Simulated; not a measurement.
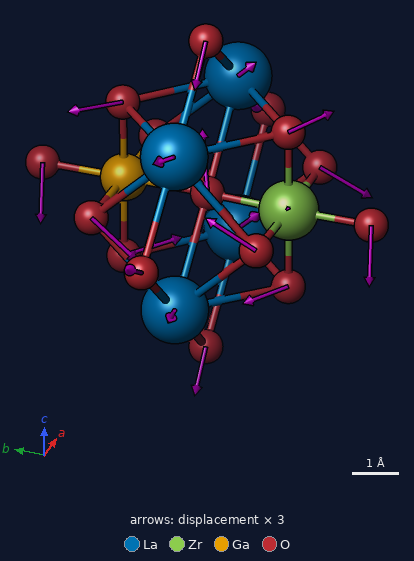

This is a relaxation of a defect cell of composition La$_{8}$Zr$_{2}$Ga$_{6}$O$_{24}$. The starting structure is drawn; purple arrows show the displacements, 3 times their true length.

The picture is a ball-and-stick view of the atoms within 4.2 Å of the atom that moves most (axes of the cell of the calculation), seen from a free direction.

Level of theory: DFT, PBEsol, PAW, plane waves. (plane-wave cutoff 420 eV; k-point mesh 1 × 1 × 1; mesh shifted by (0.25, 0.25, 0.25); no spin polarisation; atoms relaxed in a fixed cell; force threshold 0.03 eV/Å; at most 80 steps)

Question: What happened in the run?

Answer: Over 17 accepted moves (20 points after the start) the energy falls by 3.453 eV per cell of the calculation. Largest force component: 4.7 eV/Å at the start, 0.029 eV/Å at the end. The line search rejected the trial steps at points 4, 10, 18 of the run, counted from 0. The largest moves, 0.49 Å, are those of O atoms. Largest moves by element: O 0.49 Å, La 0.30 Å, Ga 0.07 Å, Zr 0.04 Å. The cell stays as it was. Near-neighbour distances that change, for instance: La–O 2.763 → 3.339 Å, La–O 2.734 → 3.279 Å, La–O 2.754 → 3.291 Å, La–O 2.724 → 3.232 Å. Among the angles between lasting bonds that change: Zr–O–Ga 178.7° → 152.6°, La–O–Ga 89.4° → 110.1°, La–O–La 178.3° → 160.6°.

Limits of the set-up: the periodic images lie only 7.7 Å apart, so the values are limited by the cell's size.

The PBEsol relaxation behind this (40 atoms in its input) took 1.8 min on 8 threads of AMD EPYC 7R43. The command was `dft run in.yaml --threads 8 --pin off --max-ram 13300MiB --runs-dir r --events-out ev --progress --plain`. The host was shared, and the program was a development build.
